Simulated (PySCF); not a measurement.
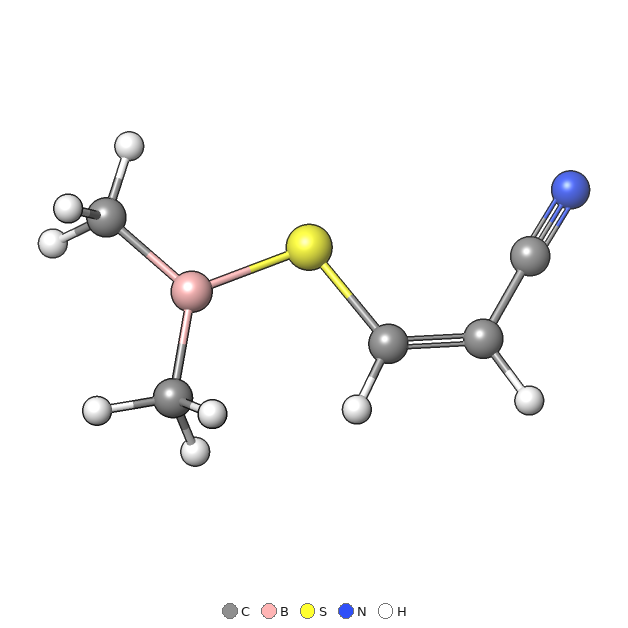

The computed structure is the end point of a GFN2-xTB optimisation. No frequency run is at hand to confirm it as a minimum. Level of theory: PBE0/def2-SVPD, gas phase (PySCF 2.14.0). Excitations: vertical, linear response.

**Give the dipole moment at this level.**

5.35 D.

**Estimate the HOMO–LUMO gap.**

5.52 eV.

**Give the lowest vertical singlet excitation at this level.**

4.94 eV.

**Give the HOMO energy (Kohn–Sham orbital) at this level.**

−7.44 eV.

The geometry is semi-empirical. Around B such bond lengths and angles can be off by a tenth of an ångström or more and by several degrees, and values that hang on the shape move with them.

Cost: the TDDFT PBE0/def2-SVPD run behind this (16 atoms in its input) took 1.7 min on one thread of Intel Xeon at 2.5 GHz, with a peak memory of 0.93 GiB. The host was shared, so the time is rough.
